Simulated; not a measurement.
# K2F3: a trial structure relaxed, part 2 of 3

Where does K2F3 go from the start given, tetradymite type (R-3m, No. 166)?

DFT PBE, scalar-relativistic, plane waves, PAW. The steps go on from the part before.

### Step 3. Relaxing cell and atoms

Input file input.yaml:

```yaml
crystal:
  lattice:
    - [1.8795062345, 1.0851334304, 8.7124647868]
    - [-1.8795062345, 1.0851334304, 8.7124647868]
    - [0.0, -2.1702668608, 8.7124647868]
  atoms:
    - { symbol: K, position: [0.4, 0.4, 0.4] }
    - { symbol: K, position: [0.6, 0.6, 0.6] }
    - { symbol: F, position: [0.0, 0.0, 0.0] }
    - { symbol: F, position: [0.2095, 0.2095, 0.2095], spin: 0.5 }
    - { symbol: F, position: [0.7905, 0.7905, 0.7905], spin: 0.5 }
basis:
  ecutwfc: 420
kpoints:
  mp_grid: { grid: [12, 12, 12] }
hamiltonian:
  xc: pbe
scf:
  occupations: { method: gaussian, width: 0.1 }
output:
  forces: true
  stress: true
  eigenvalues: true
  populations: true
magnetization:
  spin_polarized: true
relax:
  adjacent_minimum: "off"
  f_tol: 0.01
  max_steps: 80
  cell: { stress_tol: 0.05 }
```

Command:

```
$ dft run input.yaml --threads 1 --pin off --max-ram 2560MiB --backend cpu --events-out ev --progress --plain --runs-dir out
```

The log of the run:

```text
Warning: RAYON_NUM_THREADS=1 ignored (pool sized by the plan → 1); use --threads N
basis.fft_grid_basis auto: the FFT boxes are laid along the combinations [[1, 0, -1], [0, 1, -1], [0, 0, 1]] of the cell's own vectors, 3.759, 3.759 and 8.979 Å long. The dense box has 27×27×64 points. Along the cell's own vectors, as sized, it would have 64×64×64, 5.62 times as many. Of the 12 symmetry operations that the crystal satisfies within crystal.symmetry.tolerance (time reversal apart; of a slab, those that keep its plane) the dense box along the cell's own vectors carries 12, and the one as laid loses 8 of those. basis.fft_grid_basis: typed keeps the cell's own vectors: state it where this run's energies or levels are differenced outside the engine with another run's, or held beside a run that keeps those vectors.
Engine: dft, x86_64-unknown-linux-gnu
Pseudopotentials: kind: paw
Pseudopotential: K, paw, valence charge 9, recommended cutoff 420 eV (normal), K.paw
Pseudopotential: F, paw, valence charge 7, recommended cutoff 420 eV (normal), F.paw
Functional definition: PBE
  parameter kappa = 0.804
  parameter beta = 0.06672455060314922
  exchange = pbe_x(kappa = kappa, mu = beta*pi^2/3)
  correlation = pbe_c(beta = beta)
Crystal: 5 atoms, lattice volume = 106.615 Å³
Basis set: ecut = 420 eV, 2111 PW (Γ), FFT grids on a1−a3, a2−a3, a3, exchange–correlation on 54×54×128 points (8 copies of the dense FFT grid, shifted against one another)
Bands: 25, of which v1, the nominal top of the filled ones, is band 20 counted from 1 (19 counted from 0)
Symmetry: 12 space group operations
Space group: R-3m (ITA 166), of the structure as read, at distance tolerance 4.7e-5 Å
Magnetic group: BNS 166.97 (UNI 1327), of the structure as read, at distance tolerance 4.7e-5 Å
k-points: 189 of 1728
Non-local potential: K, projectors of the file, l = 0: 3, l = 1: 2, l = 2: 2
Non-local potential: F, projectors of the file, l = 0: 2, l = 1: 2, l = 2: 1
PAW form: soft (Blöchl's): semilocal exchange-correlation on the pseudo side does not see the compensation charge
PAW one-centre angular grid: K, 110 points (default); XC on 64 Gauss nodes
PAW one-centre angular grid: F, 110 points (default); XC on 64 Gauss nodes
Initial density: superposition of atomic densities (chi_scale 0.1, normalization cell, long waves 30 % of neutral atoms (reshape's long-wave potential 1.30 eV rms, cloud 2.60 Å wide))
Starting moments: Σ|m| = 1 μB on 2 of 5 sites
Initial wavefunctions: pseudopotential atomic-orbital guess
Functional: x = pbe(κ = 0.804, μ = 0.2195149727645171), c = pbe(β = 0.06672455060314922)
SCF iter   1: F=—  HF=-5512.411784 eV  |F-HF|=—  |Δ(HF+E_count)|=         —  Δρ=9.76e-2 (↑9.25e-2 ↓9.76e-2)  dr2=4.90e1  dr2_m=5.93e-2  M=1.000 μB ∫|m|=1.253 μB  β_m=1.00  ethr=3.10e-3  ⟨swp⟩=8.6  Hψ=53601  notcnv=0
preconditioner: auto → Kerker (q_TF=auto, 2.307 Å⁻¹)  [metal: Δε(μ)=0.013 eV  Ē_g=13.025 eV  σ=0.100 eV  W_gap=0.08  n_scr=30 (ndim 8)  ℏωp=20.7 eV  f_vac=0.073  D(μ)=5.16/eV (n_scr^D=44)]
spin=Collinear: Kerker preconditioning applied to the charge; magnetization (m = ρ↑ − ρ↓) channel mixes plain (no charge-response kernel on spin).
SCF iter   2: F=—  HF=-5505.335878 eV  |F-HF|=—  |Δ(HF+E_count)|=    7.08e0  Δρ=2.75e-2 (↑2.75e-2 ↓2.73e-2)  dr2=7.85e0  dr2_m=4.74e-3  M=1.000 μB ∫|m|=1.071 μB  β_m=0.30  ethr=3.10e-3  ⟨swp⟩=3.9  Hψ=25313  notcnv=0  defer=376
SCF iter   3: F=—  HF=-5504.033882 eV  |F-HF|=—  |Δ(HF+E_count)|=    1.30e0  Δρ=1.70e-2 (↑1.70e-2 ↓1.58e-2)  dr2=3.97e0  dr2_m=1.68e-3  M=1.000 μB ∫|m|=1.043 μB  β_m=0.30  ethr=3.10e-3  ⟨swp⟩=2.4  Hψ=19351  notcnv=0  defer=378
SCF iter   4: F=—  HF=-5502.929826 eV  |F-HF|=—  |Δ(HF+E_count)|=    1.10e0  Δρ=1.32e-2 (↑1.12e-2 ↓1.32e-2)  dr2=1.63e0  dr2_m=1.37e-2  M=1.000 μB ∫|m|=1.021 μB  β_m=0.30  ethr=3.10e-3  ⟨swp⟩=5.3  Hψ=21487  notcnv=0  defer=380
SCF iter   5: F=—  HF=-5502.647958 eV  |F-HF|=—  |Δ(HF+E_count)|=   2.82e-1  Δρ=6.55e-3 (↑6.46e-3 ↓6.55e-3)  dr2=1.01e0  dr2_m=3.08e-3  M=1.000 μB ∫|m|=1.020 μB  β_m=0.30  ethr=3.10e-3  ⟨swp⟩=3.6  Hψ=17919  notcnv=0  defer=374
SCF iter   6: F=—  HF=-5502.446931 eV  |F-HF|=—  |Δ(HF+E_count)|=   2.01e-1  Δρ=6.82e-3 (↑6.82e-3 ↓6.54e-3)  dr2=5.78e-1  dr2_m=2.44e-4  M=1.000 μB ∫|m|=1.019 μB  β_m=0.30  ethr=2.60e-3  ⟨swp⟩=3.7  Hψ=12561  notcnv=0  defer=371
Mixer restart at iter 6: flushing history
spin-set hold released at iteration 6 (site moments contracting): the magnetisation degrees of freedom join the quasi-Newton model from the next iteration; the mixer history was flushed
SCF iter   7: F=—  HF=-5502.424181 eV  |F-HF|=—  |Δ(HF+E_count)|=   2.28e-2  Δρ=4.50e-3 (↑4.50e-3 ↓3.79e-3)  dr2=4.84e-1  dr2_m=8.49e-4  M=1.000 μB ∫|m|=1.018 μB  β_m=0.65  ethr=1.48e-3  ⟨swp⟩=1.0  Hψ=12292  notcnv=0  defer=375
SCF iter   8: F=—  HF=-5502.372670 eV  |F-HF|=—  |Δ(HF+E_count)|=   5.15e-2  Δρ=5.82e-3 (↑2.75e-3 ↓5.82e-3)  dr2=3.02e-1  dr2_m=7.09e-3  M=1.000 μB ∫|m|=1.017 μB  β_m=0.40  ethr=1.24e-3  ⟨swp⟩=2.8  Hψ=10910  notcnv=0  defer=375
SCF iter   9: F=—  HF=-5502.328693 eV  |F-HF|=—  |Δ(HF+E_count)|=   4.40e-2  Δρ=5.24e-3 (↑1.55e-3 ↓5.24e-3)  dr2=1.39e-1  dr2_m=6.38e-3  M=1.000 μB ∫|m|=1.017 μB  β_m=0.24  ethr=7.76e-4  ⟨swp⟩=2.7  Hψ=12962  notcnv=0  defer=378
SCF iter  10: F=—  HF=-5502.310667 eV  |F-HF|=—  |Δ(HF+E_count)|=   1.80e-2  Δρ=5.43e-3 (↑1.27e-3 ↓5.43e-3)  dr2=4.57e-2  dr2_m=6.78e-3  M=1.000 μB ∫|m|=1.017 μB  β_m=0.89  ethr=3.58e-4  ⟨swp⟩=2.4  Hψ=12053  notcnv=0  defer=378
SCF iter  11: F=—  HF=-5502.316205 eV  |F-HF|=—  |Δ(HF+E_count)|=   5.54e-3  Δρ=7.13e-3 (↑2.65e-3 ↓7.13e-3)  dr2=1.02e-1  dr2_m=5.83e-3  M=1.000 μB ∫|m|=1.022 μB  β_m=0.63  ethr=1.17e-4  ⟨swp⟩=2.3  Hψ=17929  notcnv=0  defer=378
SCF iter  12: F=—  HF=-5502.305850 eV  |F-HF|=—  |Δ(HF+E_count)|=   1.04e-2  Δρ=5.22e-3 (↑4.27e-4 ↓5.22e-3)  dr2=5.25e-2  dr2_m=6.66e-3  M=0.999 μB ∫|m|=1.018 μB  β_m=0.64  ethr=1.17e-4  ⟨swp⟩=2.1  Hψ=16518  notcnv=0  defer=378
SCF iter  13: F=—  HF=-5502.305558 eV  |F-HF|=—  |Δ(HF+E_count)|=   2.92e-4  Δρ=2.78e-3 (↑2.27e-4 ↓2.78e-3)  dr2=1.67e-2  dr2_m=1.98e-3  M=1.000 μB ∫|m|=1.020 μB  β_m=0.58  ethr=1.17e-4  ⟨swp⟩=1.1  Hψ=9405  notcnv=0  defer=379
SCF iter  14: F=—  HF=-5502.305162 eV  |F-HF|=—  |Δ(HF+E_count)|=   3.96e-4  Δρ=2.22e-3 (↑1.48e-4 ↓2.22e-3)  dr2=1.10e-2  dr2_m=1.19e-3  M=1.000 μB ∫|m|=1.019 μB  β_m=0.79  ethr=4.29e-5  ⟨swp⟩=1.0  Hψ=10117  notcnv=0  defer=378
SCF iter  15: F=—  HF=-5502.304476 eV  |F-HF|=—  |Δ(HF+E_count)|=   6.86e-4  Δρ=4.25e-4 (↑6.14e-5 ↓4.25e-4)  dr2=4.41e-4  dr2_m=4.09e-5  M=1.000 μB ∫|m|=1.019 μB  β_m=0.89  ethr=2.83e-5  ⟨swp⟩=1.0  Hψ=9114  notcnv=0  defer=378
SCF iter  16: F=—  HF=-5502.304457 eV  |F-HF|=—  |Δ(HF+E_count)|=   1.83e-5  Δρ=2.11e-4 (↑2.01e-5 ↓2.11e-4)  dr2=5.01e-5  dr2_m=1.01e-5  M=1.000 μB ∫|m|=1.019 μB  β_m=0.95  ethr=1.13e-6  ⟨swp⟩=1.0  Hψ=9618  notcnv=0  defer=378
SCF iter  17: F=—  HF=-5502.304466 eV  |F-HF|=—  |Δ(HF+E_count)|=   8.86e-6  Δρ=8.03e-5 (↑1.23e-5 ↓8.03e-5)  dr2=4.53e-6  dr2_m=1.56e-6  M=1.000 μB ∫|m|=1.019 μB  β_m=0.97  ethr=1.29e-7  ⟨swp⟩=1.0  Hψ=9122  notcnv=0  defer=378
SCF iter  18: F=—  HF=-5502.304467 eV  |F-HF|=—  |Δ(HF+E_count)|=   3.87e-7  Δρ=3.26e-5 (↑2.23e-5 ↓3.26e-5)  dr2=3.11e-6  dr2_m=9.67e-8  M=1.000 μB ∫|m|=1.019 μB  β_m=0.75  ethr=1.16e-8  ⟨swp⟩=2.0  Hψ=14157  notcnv=0  defer=378
SCF iter  19: F=—  HF=-5502.304466 eV  |F-HF|=—  |Δ(HF+E_count)|=   3.56e-7  Δρ=1.60e-5 (↑5.89e-6 ↓1.60e-5)  dr2=9.02e-7  dr2_m=3.88e-8  M=1.000 μB ∫|m|=1.019 μB  β_m=0.84  ethr=7.98e-9  ⟨swp⟩=2.2  Hψ=13540  notcnv=0  defer=378
SCF iter  20: F=—  HF=-5502.304466 eV  |F-HF|=—  |Δ(HF+E_count)|=   2.29e-8  Δρ=1.71e-5 (↑2.14e-6 ↓1.71e-5)  dr2=4.62e-7  dr2_m=7.14e-8  M=1.000 μB ∫|m|=1.019 μB  β_m=0.92  ethr=2.31e-9  ⟨swp⟩=1.0  Hψ=9076  notcnv=0  defer=378
SCF iter  21: F=—  HF=-5502.304466 eV  |F-HF|=—  |Δ(HF+E_count)|=   1.75e-8  Δρ=7.14e-6 (↑9.77e-7 ↓7.14e-6)  dr2=8.40e-8  dr2_m=1.21e-8  M=1.000 μB ∫|m|=1.019 μB  β_m=0.96  ethr=2.56e-10  ⟨swp⟩=10.8  Hψ=47424  notcnv=0
iter 22 did not close the SCF: its close was put off until two iterations running show no level that it waits for move by more than its bar (scf_convergence_deferred on its scf_iter line)
SCF iter  22: F=-5502.304466 eV  HF=-5502.304466 eV  |F-HF|=4.43e-9  |Δ(HF+E_count)|=   3.69e-9  Δρ=1.88e-6 (↑3.65e-7 ↓1.88e-6)  dr2=5.30e-9  dr2_m=9.35e-10  M=1.000 μB ∫|m|=1.019 μB  β_m=0.98  ethr=2.15e-10  ⟨swp⟩=3.0  Hψ=20790  notcnv=0
SCF iter  23: F=-5502.304466 eV  HF=-5502.304466 eV  |F-HF|=1.35e-9  |Δ(HF+E_count)|=  1.52e-10  Δρ=8.42e-7 (↑9.08e-8 ↓8.42e-7)  dr2=1.47e-9  dr2_m=1.46e-10  M=1.000 μB ∫|m|=1.019 μB  ethr=1.36e-11  ⟨swp⟩=1.0  Hψ=20034  notcnv=0
SCF 1 converged in 23 iterations: F = -5502.304466 eV  dr2 = 1.47e-9
relax step   1: F+E_penalty+E_count = -5502.30446629 eV  Δ(F+E_penalty+E_count) = +0.000e0 eV  max|allowed force component| = 2.474e-1 eV/Å  Δτ_max = 0.0000 Å  P = -0.193 GPa  Ω = 106.615 Å³  (23 SCF iters, dr2 threshold 1.00e-7 eV, accepted)
[... from here on, the SCF cycles and remarks between the steps are left out, and one step in 2 is shown ...]
relax step   2: F+E_penalty+E_count = -5502.48701089 eV  Δ(F+E_penalty+E_count) = -1.825e-1 eV  max|allowed force component| = 1.313e-1 eV/Å  Δτ_max = 0.0897 Å  P = +0.076 GPa  Ω = 107.446 Å³  energy of the carried Pulay correction = -1.787e-3 eV  (17 SCF iters, dr2 threshold 5.00e-7 eV, accepted)
relax step   4: F+E_penalty+E_count = -5502.63327223 eV  Δ(F+E_penalty+E_count) = -4.863e-2 eV  max|allowed force component| = 4.100e-2 eV/Å  Δτ_max = 0.0400 Å  P = -0.235 GPa  Ω = 103.776 Å³  energy of the carried Pulay correction = +6.214e-3 eV  (18 SCF iters, dr2 threshold 5.00e-7 eV, accepted)
relax step   6: F+E_penalty+E_count = -5502.69074950 eV  Δ(F+E_penalty+E_count) = -2.406e-2 eV  max|allowed force component| = 1.566e-1 eV/Å  Δτ_max = 0.1377 Å  P = +0.204 GPa  Ω = 95.182 Å³  energy of the carried Pulay correction = +2.609e-2 eV  (14 SCF iters, dr2 threshold 5.00e-7 eV, accepted)
relax step   8: F+E_penalty+E_count = -5502.76787743 eV  Δ(F+E_penalty+E_count) = -4.497e-2 eV  max|allowed force component| = 2.292e-1 eV/Å  Δτ_max = 0.1471 Å  P = +0.242 GPa  Ω = 91.498 Å³  energy of the carried Pulay correction = +3.514e-2 eV  (14 SCF iters, dr2 threshold 5.00e-7 eV, accepted)
relax step  10: F+E_penalty+E_count = -5502.90075788 eV  Δ(F+E_penalty+E_count) = -5.908e-2 eV  max|allowed force component| = 1.228e-1 eV/Å  Δτ_max = 0.1968 Å  P = +0.201 GPa  Ω = 89.597 Å³  energy of the carried Pulay correction = +3.995e-2 eV  (11 SCF iters, dr2 threshold 5.00e-7 eV, accepted)
relax step  12: F+E_penalty+E_count = -5502.91344977 eV  Δ(F+E_penalty+E_count) = -4.432e-3 eV  max|allowed force component| = 1.002e-2 eV/Å  Δτ_max = 0.0514 Å  P = -0.070 GPa  Ω = 90.540 Å³  energy of the carried Pulay correction = +3.756e-2 eV  (9 SCF iters, dr2 threshold 2.75e-7 eV, accepted)
relax step  14: F+E_penalty+E_count = -5502.92644731 eV  Δ(F+E_penalty+E_count) = -1.248e-2 eV  max|allowed force component| = 1.206e-3 eV/Å  Δτ_max = 0.0000 Å  P = +0.178 GPa  Ω = 90.384 Å³  stress off target by 4.38e-1 GPa  SCF on the basis re-selected at this cell (its energy is not comparable with the rows above)  (10 SCF iters)
relax step  16: F+E_penalty+E_count = -5502.92820568 eV  Δ(F+E_penalty+E_count) = +2.430e-4 eV  max|allowed force component| = 1.433e-3 eV/Å  Δτ_max = 0.0006 Å  P = +0.003 GPa  Ω = 90.660 Å³  energy of the carried Pulay correction = -4.773e-4 eV  (8 SCF iters, dr2 threshold 1.74e-8 eV, accepted)
relax step  18: F+E_penalty+E_count = -5502.92890297 eV  Δ(F+E_penalty+E_count) = +3.705e-5 eV  max|allowed force component| = 6.730e-4 eV/Å  Δτ_max = 0.0010 Å  P = -0.002 GPa  Ω = 90.699 Å³  energy of the carried Pulay correction = -7.218e-5 eV  (8 SCF iters, dr2 threshold 6.84e-9 eV, accepted)
relax step  19: F+E_penalty+E_count = -5502.92895967 eV  Δ(F+E_penalty+E_count) = -5.670e-5 eV  max|allowed force component| = 7.125e-4 eV/Å  Δτ_max = 0.0000 Å  P = -0.001 GPa  Ω = 90.699 Å³  stress off target by 1.08e-2 GPa  SCF on the basis re-selected at this cell (its energy is not comparable with the rows above)  (7 SCF iters)
[... 1 line left out ...]
SCF converged after 7 iterations
Magnetization: 1.0000 μB (20.0000 up, 19.0000 down)
Absolute magnetization: 1.0477 μB (∫|ρ↑−ρ↓|, with the PAW one-centre terms)
Spin contamination: 0.0026 ħ² per cell (⟨S²⟩ above its minimum at these occupations)
Per-site moments (μB) at R_I (Å): [(-0.0014431635276627994, 1.1452827291393266), (-0.0014431635276626598, 1.1452827291393257), (0.005112230274656499, 1.1452827291393257), (0.4997917939702536, 0.9492807634827021), (0.4997917939702535, 0.9492807634827021)]
Free energy (F): -5502.928960 eV
Harris-Foulkes:  -5502.928960 eV  (|F-HF|=1.36e-11)
Internal energy: -5502.923769 eV  (E = F + TS)
E sigma→0 (E₀):  -5502.926364 eV
Entropy (-TS):   -0.005191 eV (-1.038 meV/atom)
Fermi energy:    1.305051 eV
--- Per-component energies (eV) ---
  E_band       = -317.532319
  E_kinetic    = 1123.191437
  E_local      = -2902.956997  (includes V_loc(G=0)·N_el)
  E_nonlocal   = 246.017821
  E_hartree    = 1053.025852
  E_xc         = -509.810759
  E_vxc        = -636.495454  (∫ρ·V_xc dr)
  E_paw        = -2163.215543  (= ΣΔE_a)
  E_vpaw       = -253.347083  (= ΣTr[D̂ρ^β])
  E_aug_tail   = 0.006115  (compensation charges beyond the density's cutoff)
  E_ewald      = -2349.181695
  E_smearing   = -0.005191  (= −TS)
  E_closure    = -0.000000  (closes the sum)
  Σ components = -5502.928960   (vs F -5502.928960, Δ=0.00e0)
--- Forces (eV/Å), atoms counted from 1 ---
  atom   1  K      0.00000000    -0.00000000     0.00071246
  atom   2  K     -0.00000000     0.00000000    -0.00071246
  atom   3  F      0.00000000     0.00000000     0.00000000
  atom   4  F      0.00000000    -0.00000000     0.00004474
  atom   5  F     -0.00000000     0.00000000    -0.00004474
  max |Σ_I F_I| component: 4.63e-18 eV/Å
--- Stress (GPa, compression-positive) ---
        0.004048      -0.000000       0.000000
       -0.000000       0.004048      -0.000000
        0.000000      -0.000000      -0.010797
  P = ⅓ Tr σ = -0.0009 GPa (-0.009 kbar)
--- Band table (eV; the first three rows and the last of 378) ---
  k-point 0 ↑: bands = ["-25.3762", "-25.3093", "-19.9979", "-18.7113", "-17.4724", "-8.9679", "-8.7169", "-8.7169", "-8.6983", "-8.6983", "-8.6729", "-1.8260", "-1.8260", "-1.1794", "0.1446", "0.1446", "0.1528", "0.9538", "0.9717", "0.9717", "7.2431", "10.0777", "10.7170", "11.9666", "11.9666"]
  k-point 1 ↑: bands = ["-25.3731", "-25.3082", "-19.9811", "-18.7327", "-17.4726", "-8.9731", "-8.7347", "-8.7226", "-8.7152", "-8.7022", "-8.6671", "-1.8498", "-1.8088", "-1.1466", "0.0883", "0.1669", "0.1780", "0.9492", "0.9554", "0.9697", "7.3906", "10.0958", "10.7624", "11.8711", "12.0464"]
  k-point 2 ↑: bands = ["-25.3646", "-25.3051", "-19.9317", "-18.7947", "-17.4732", "-8.9878", "-8.7858", "-8.7438", "-8.7371", "-8.7137", "-8.6646", "-1.9115", "-1.7614", "-1.0566", "-0.0047", "0.1402", "0.2650", "0.8979", "0.9588", "0.9641", "7.8015", "10.1319", "10.8582", "11.6861", "11.9626"]
  k-point 188 ↓: bands = ["-25.3455", "-25.3419", "-19.1345", "-17.7823", "-17.4632", "-8.8416", "-8.8039", "-8.7363", "-8.7363", "-8.6795", "-8.6795", "-0.8344", "-0.8344", "-0.7868", "0.5335", "0.8591", "0.9799", "0.9799", "1.2750", "1.2750", "8.1281", "9.1071", "10.8911", "11.6564", "11.6564"]
--- Relaxed structure (16 steps of the walk, 16 accepted, 3 SCFs on fresh bases) ---
  F+E_penalty+E_count = -5502.92895967 eV   max|allowed force component| = 7.125e-4 eV/Å   (the final SCF, on the basis selected at the relaxed cell)
  cell:  # Å, volume = 90.6991 Å³
    - [1.9887583467419438, 1.1482101668445763, 6.61985380436603]
    - [-1.9887583467419438, 1.1482101668445763, 6.61985380436603]
    - [-2.876885786812898e-33, -2.2964203336891527, 6.61985380436603]
  atoms:
    - { symbol: K, position: [0.41190894861984473, 0.41190894861984473, 0.41190894861984473] }
    - { symbol: K, position: [0.5880910513801554, 0.5880910513801554, 0.5880910513801554] }
    - { symbol: F, position: [-6.172355248626864e-19, -6.172355248626712e-19, -6.172355248626788e-19] }
    - { symbol: F, position: [0.17043260641997016, 0.17043260641997016, 0.17043260641997016] }
    - { symbol: F, position: [0.8295673935800298, 0.8295673935800298, 0.8295673935800298] }
--- Löwdin populations: 5 sites ---
  site symbol       q [e]    m [muB]
     0      K      8.1494    -0.0043
     1      K      8.1494    -0.0043
     2      F      7.7761     0.0052
     3      F      7.3988     0.5063
     4      F      7.3988     0.5063
  spilling = 0.003269 (of n_electrons = 39.000000)
```

Run time: 10 min. Hardware: 1 thread of Intel Xeon 6975P-C (Granite Rapids), shared host; peak memory 0.95 GiB.

Step by step:

```
step  energy from step 1 (eV/cell)  largest force component (eV/Å)  pressure (GPa)  volume (Å³)
   1                        0.0000                          0.2474           -0.19       106.62
   2                       -0.1825                          0.1313            0.08       107.45
   3                       -0.2802                          0.0232           -0.41       107.68
   4                       -0.3288                          0.0410           -0.24       103.78
   5                       -0.3622                          0.0915            0.01        98.68
   6                       -0.3863                          0.1566            0.20        95.18
   7                       -0.4184                          0.1942            0.25        93.24
   8                       -0.4634                          0.2292            0.24        91.50
   9                       -0.5372                          0.2061           -0.30        91.74
  10                       -0.5963                          0.1228            0.20        89.60
  11                       -0.6046                          0.0579            0.08        90.55
  12                       -0.6090                          0.0100           -0.07        90.54
  13                       -0.6095                          0.0011            0.00        90.38
  14                       -0.6220                          0.0012            0.18        90.38
  15                       -0.6240                          0.0012            0.05        90.54
  16                       -0.6237                          0.0014            0.00        90.66
  17                       -0.6245                          0.0014            0.02        90.66
  18                       -0.6244                          0.0007            0.00        90.70
  19                       -0.6245                          0.0007            0.00        90.70
```

Step 1 is the start. Steps 14, 17, 19 each repeat the geometry before them on a plane-wave basis chosen anew, so the energy can jump there without any move.

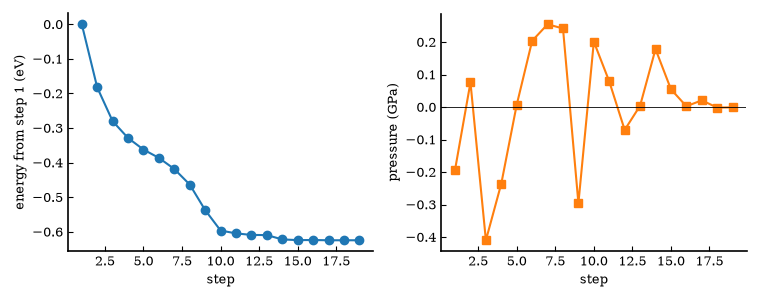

Energy and pressure along the relaxation.

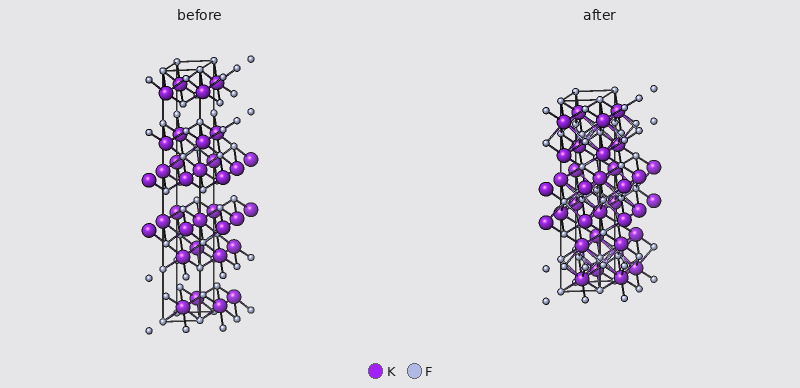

The structure before (left) and after (right) the relaxation, drawn at the same scale.

Lengths and angles in the start's conventional setting:

|  | before | after | change |
| --- | --- | --- | --- |
| a (Å) | 3.759 | 3.978 | +5.8 % |
| b (Å) | 3.759 | 3.978 | +5.8 % |
| c (Å) | 26.137 | 19.860 | -24.0 % |
| volume (Å³/atom) | 21.32 | 18.14 | -14.9 % |
| shortest distance (Å) | 2.635 | 2.301 | -12.7 % |
| space group (0.01 Å) | R-3m | R-3m | same |

Forces and stress were held to the start's 12 operations: a distortion of lower symmetry was not tested.

Site by site:

| atom | moment in the atom's sphere (μB) | Löwdin electrons |
| --- | --- | --- |
| K1 | 0.00 | 8.15 |
| K2 | 0.00 | 8.15 |
| F3 | 0.01 | 7.78 |
| F4 | 0.50 | 7.40 |
| F5 | 0.50 | 7.40 |

(Part 2 of 3 ends here.)
